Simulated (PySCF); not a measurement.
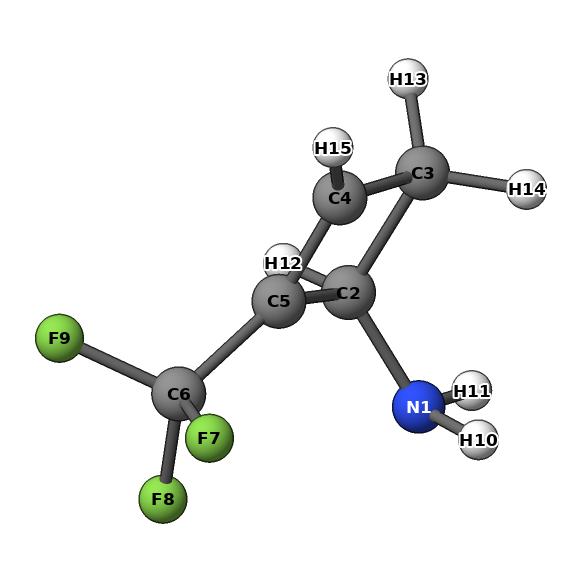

The questions are on isotropic NMR shieldings of the C atoms. Geometry: an image of a reaction path computed with GFN2-xTB, not a minimum. Level of theory: GIAO PBE0/pcSseg-1 NMR shielding, non-relativistic, gas phase (PySCF 2.14.0).

List the isotropic NMR shieldings of the C atoms.

```csv
atom,σ (ppm)
C2,127.7
C3,141.4
C4,37.1
C5,36.4
C6,58.0
```

Time and hardware: the PBE0/pcSseg-1 NMR shielding run behind this (15 atoms in its input) needed 17 s (wall time) on one thread of Intel Xeon 6975P-C, with a peak memory of 0.84 GiB. The host was shared with other jobs.
